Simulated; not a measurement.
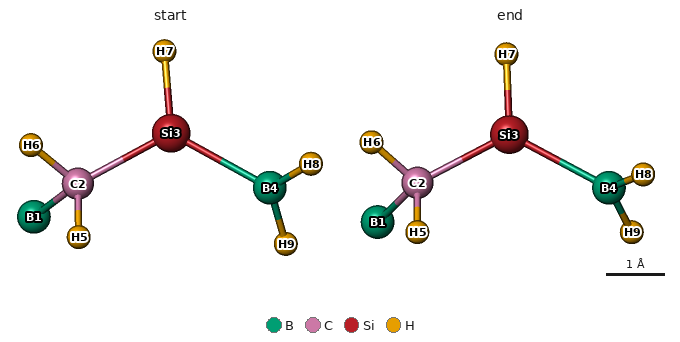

The structure of CH$_{5}$B$_{2}$Si (charge +1) before (left) and after (right) a relaxation, at one scale.

Style: ball-and-stick. Shown at a tilt.



These are results of RKS PBE0-D4/def2-TZVP, not measurements.

Input file:
```yaml
crystal:
  periodic: [false, false, false]
  atoms:
    - {symbol: B, position_ang: [-1.304577, 1.810021, -1.034902]}
    - {symbol: C, position_ang: [-0.208155, 1.266618, -0.026618]}
    - {symbol: Si, position_ang: [0.457937, -0.455705, 0.062020]}
    - {symbol: B, position_ang: [-0.279211, -1.816852, 1.319301]}
    - {symbol: H, position_ang: [-0.694295, 1.590312, 0.929850]}
    - {symbol: H, position_ang: [0.603216, 1.996867, -0.287549]}
    - {symbol: H, position_ang: [1.477206, -0.735613, -0.997871]}
    - {symbol: H, position_ang: [0.488404, -2.371627, 2.074800]}
    - {symbol: H, position_ang: [-1.470924, -2.040417, 1.324059]}
basis:
  gaussian: {orbitals: def2-TZVP}
total_charge: 1
hamiltonian: {xc: pbe0, dispersion: d4}
relax: {f_tol: 0.005, max_steps: 200}
```

Command:
```bash
dft run in.yaml --threads 2 --pin off --events-out ev --progress --plain --max-ram 4352MiB
```

Question: What changed between the two?

Answer: The energy falls by 1.30 kcal/mol in 9 accepted moves (11 points after the start). The largest force component goes from 0.71 to 0.0008 eV/Å. The line search rejected the trial steps at points 5, 10 of the run, counted from 0. The atom that moves furthest after the best rigid fit is H9 (0.28 Å). By element the largest moves are H 0.28 Å, B 0.12 Å, C 0.05 Å, Si 0.04 Å. Some distances before and after: C2–Si3 1.849 → 1.811 Å, B4–H8 1.212 → 1.189 Å, C2–H5 1.121 → 1.102 Å, Si3–H7 1.497 → 1.479 Å. Bond angles that change, for instance: B4–Si3–H7 124.8° → 121.6°, B1–C2–Si3 126.8° → 123.9°, C2–Si3–H7 112.7° → 114.7°.

The PBE0-D4/def2-TZVP run behind this (9 atoms in its input) took 52 s of wall time on 2 threads of Arm Neoverse V1. The host was shared with other jobs. The program was a development build.
